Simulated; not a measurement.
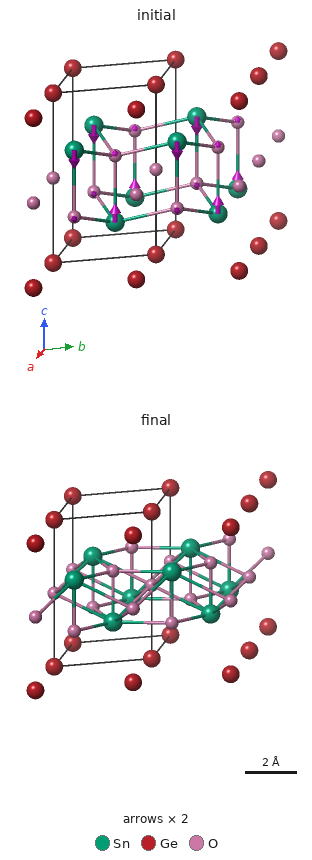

The structure of a crystal of Sn₂GeO₃ (a generated structure, set up in P-3m1) (coarse preliminary run) before (top) and after (bottom) a relaxation, at one scale. The purple arrows give the displacements (the part carried along by the change of the cell is left out), magnified 2 times.

The picture is a ball-and-stick view of the cell of the calculation, repeated 2 × 2 × 1 with one cell outlined, seen slightly off an axis.

Method: DFT PBE, scalar-relativistic, plane waves, PAW.

The input:
```yaml
crystal:
  lattice:
    - [4.33143641, 0.0, 0.0]
    - [-2.16571821, 3.75113397, 0.0]
    - [0.0, 0.0, 6.92707556]
  atoms:
    - { symbol: Sn, position: [0.66666667, 0.33333333, 0.74452806] }
    - { symbol: Sn, position: [0.33333333, 0.66666667, 0.25547194] }
    - { symbol: Ge, position: [0.0, 0.0, 0.0] }
    - { symbol: O, position: [0.0, 0.0, 0.5] }
    - { symbol: O, position: [0.66666667, 0.33333333, 0.3533428] }
    - { symbol: O, position: [0.33333333, 0.66666667, 0.6466572] }
basis:
  ecutwfc: 420
kpoints:
  mp_grid: { grid: [6, 6, 4] }
hamiltonian:
  xc: pbe
scf:
  occupations: { method: gaussian, width: 0.1 }
  lower_state_search: "off"
output:
  forces: true
  stress: true
  eigenvalues: true
relax:
  adjacent_minimum: "off"
  f_tol: 0.04
  max_steps: 70
  cell: { stress_tol: 0.4 }
```

Command:
```bash
dft run input.yaml --threads 1 --pin off --max-ram 2560MiB --backend cpu --events-out ev --progress --plain --runs-dir out
```

### What changed between the two?

Over 8 accepted moves (11 points after the start) the energy falls by 681 meV per atom. Largest force component: 3.2 eV/Å at the start, 0.007 eV/Å at the end. Pressure: −15.61 GPa at the start and 0.06 GPa at the end. The line search rejected the trial step at point 3 of the run, counted from 0. At 2 points the geometry stayed and the basis and grid were re-selected for the new cell (energy shift of 3.8 meV per atom at most each time). The largest moves relative to the cell, 0.39 Å, are those of Sn1 and Sn2. Sn1 goes along −c. By element the largest moves are Sn 0.39 Å, O 0.13 Å. Ge stays in place. The volume changes by −22.0 %, with a = b 4.331 → 4.112 Å (−5.1 %), c 6.927 → 5.993 Å (−13.5 %). Among the contacts that change: Sn1–O5 2.710 → 2.083 Å, Sn1–O4 3.020 → 2.605 Å, Sn1–O6 2.591 → 2.375 Å. The space group stays P-3m1 (No. 164). The run took 21 s on 1 thread of AMD EPYC 9R45 96-Core Processor (Zen 5) (shared host), peak memory 0.46 GiB.
